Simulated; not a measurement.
**A ladder of methods for BH2ClO (SMILES OBCl)**

BH2ClO has 5 atoms, charge 0, and is taken as a singlet. SMILES: `OBCl`. The shape was relaxed beforehand at B3LYP/def2-SVP. This is one conformer, not always the lowest.

```xyz
5

O    -0.8622   -0.6203   -0.0035
B     0.3798   -0.1359    0.1371
Cl    0.7927    1.5090   -0.3995
H    -1.4861   -0.0013   -0.4096
H     1.2257   -0.8252    0.6341
```

Each level gives the dissociation energy of the B2–O1 bond into doublet BHCl and doublet OH (shapes relaxed at B3LYP/def2-SVP, no zero-point term) (eV). The values are calculated.

| level | kind | program | value (eV) | CPU time (all runs) |
| --- | --- | --- | --- | --- |
| HF/def2-TZVPP | Hartree–Fock | unnamed code | 5.15 | 1.4 s |
| PBE/def2-TZVPP | GGA | unnamed code | 6.71 | 3.1 s |
| r2SCAN/def2-TZVPP | meta-GGA | unnamed code | 6.51 | 6.5 s |
| B3LYP/def2-TZVPP | global hybrid | unnamed code | 6.54 | 3.6 s |
| PBE0-D4/def2-TZVPP | global hybrid | unnamed code | 6.61 | 3.4 s |
| wB97M-V/def2-TZVPP | range-separated hybrid | unnamed code | 6.82 | 13 s |
| MP2/def2-TZVPP | perturbation theory | unnamed code | 6.96 | 1.9 s |

The values span 5.15 to 6.96 eV. Hartree–Fock misses the correlation of the electron pair that is broken and comes out low. Measured bond enthalpies also hold zero-point and thermal terms, a few tenths of an eV less. In so small a basis fixed costs decide the times, and correlated methods can beat functionals. Times are those of the runs behind each value, whatever else they computed, on shared processors: orders of magnitude only.

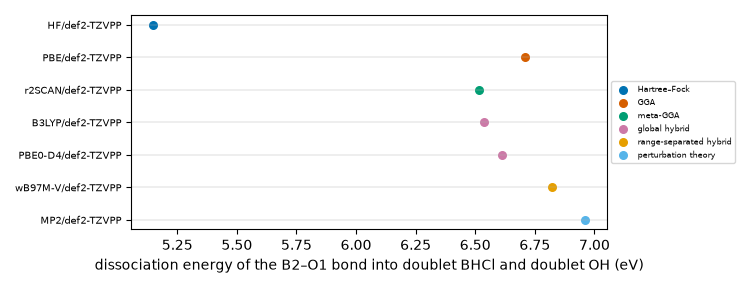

The values of the table, level by level.

Hardware for the timed run behind this: one thread of Arm Neoverse V2. The host was shared, and the program was a development build.
